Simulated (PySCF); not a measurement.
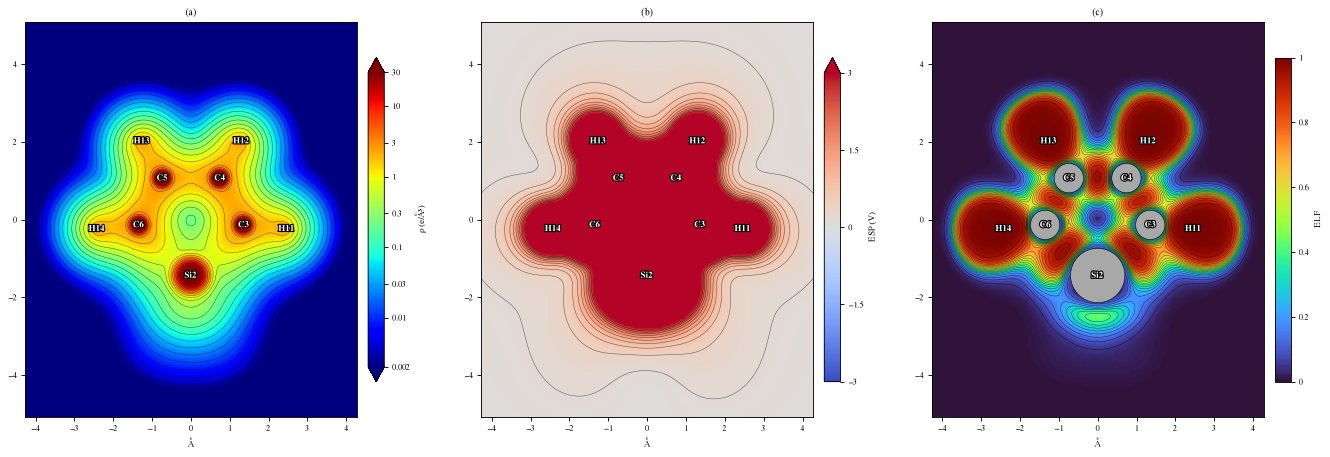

C5H8Si (SMILES C[SiH]1C=CC=C1). (a) electron density; (b) molecular electrostatic potential; (c) electron localisation function on the plane of atoms C5, C6 and H14. Grey discs cover the atomic cores in the ELF map.

Geometry: PBE0-D3(BJ)/def2-SVP.

Level of theory: PySCF 2.14.0, PBE0/pcSseg-1, SCF density, gas phase, non-relativistic.

```yaml
atoms:
  - { symbol: C, position_ang: [2.1903, -0.0666, 0.5336] }
  - { symbol: Si, position_ang: [0.3934, -0.0875, 1.0788] }
  - { symbol: C, position_ang: [-0.6384, 1.3567, 0.4674] }
  - { symbol: C, position_ang: [-1.6284, 0.8392, -0.2907] }
  - { symbol: C, position_ang: [-1.6565, -0.6336, -0.4466] }
  - { symbol: C, position_ang: [-0.6875, -1.3329, 0.1811] }
  - { symbol: H, position_ang: [2.2585, 0.0659, -0.5564] }
  - { symbol: H, position_ang: [2.6875, -1.0117, 0.8019] }
  - { symbol: H, position_ang: [2.7390, 0.7554, 1.0188] }
  - { symbol: H, position_ang: [0.3211, -0.2467, 2.5670] }
  - { symbol: H, position_ang: [-0.5363, 2.4308, 0.6364] }
  - { symbol: H, position_ang: [-2.3936, 1.4484, -0.7856] }
  - { symbol: H, position_ang: [-2.4437, -1.0970, -1.0527] }
  - { symbol: H, position_ang: [-0.6283, -2.4221, 0.1258] }
```

Question: Describe what can be read from this map.

Answer: Atoms in the plane: Si, C and H. C–C (1.35 Å): ρ is about 2.2 e/Å³ halfway; the ELF peaks at about 0.90 between the atoms, as expected for a covalent bond. C–Si (1.88 Å): ρ is about 0.94 e/Å³ halfway; the ELF peaks at about 0.95 between the atoms, as expected for localised, covalent bonding. C–H (1.09 Å): ρ at the midpoint is about 2 e/Å³; the ELF climbs to about 1 towards the hydrogen, as it does in any bond to H: a covalent bond by its length. C–C (1.48 Å): ρ at the midpoint is about 1.8 e/Å³; the ELF peaks at about 0.95 between the atoms, as expected for a shared electron pair. The potential has no marked negative region in this plane.

Timing: the PBE0/pcSseg-1 NMR shielding run behind this (14 atoms in its input) took 20 s of wall time on one thread of Arm Neoverse V1, with a peak memory of 0.86 GiB. The host was shared with other jobs, which can slow a run.
